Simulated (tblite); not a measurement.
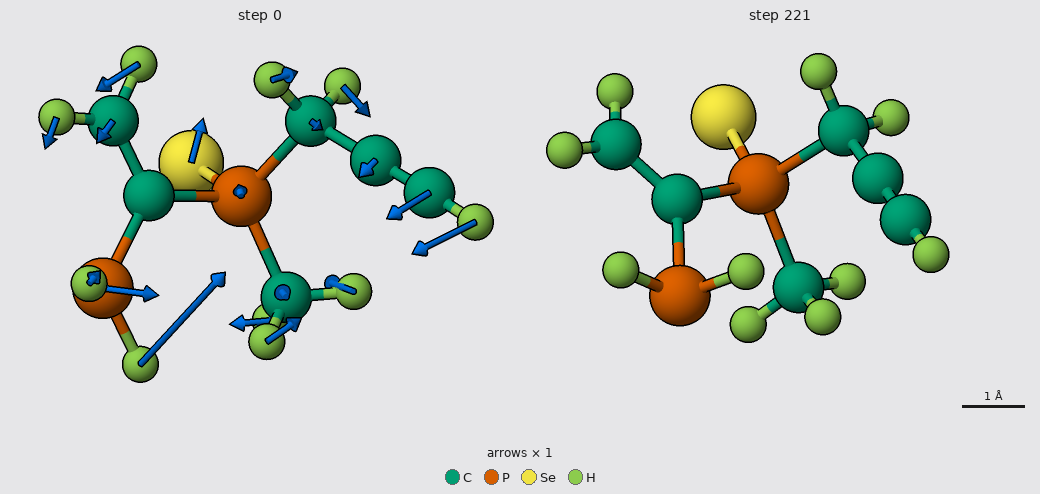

The structure of C6H10P2Se before (left) and after (right) a relaxation, at one scale. The blue arrows give the displacements, at their true length.

Style: ball-and-stick. Shown face on.

The calculation used GFN2-xTB geometry optimisation, gas phase in tblite 0.8.0. 

What changed between the two?

Answer. Over 221 geometry steps the energy falls by 39.4 kcal/mol. The atom that moves furthest after the best rigid fit is an H atom (2.56 Å). Largest moves by element: H 2.56 Å, P 0.97 Å, C 0.94 Å, Se 0.77 Å. Near-neighbour distances that change, for instance: H–P 1.438 → 1.392 Å, C–P 1.788 → 1.827 Å, C–P 1.818 → 1.856 Å, C–H 1.122 → 1.090 Å. Bond angles that change, for instance: H–P–H 114.5° → 93.2°, C–P–H 114.0° → 95.1°, Se–P–C 99.3° → 115.7°. Among other motions, groups turn about C–P by about 50°, C–P by about 35°, C–P by about 30°. The run took 2.3 s on 1 thread of Arm Neoverse V1, on a shared host.
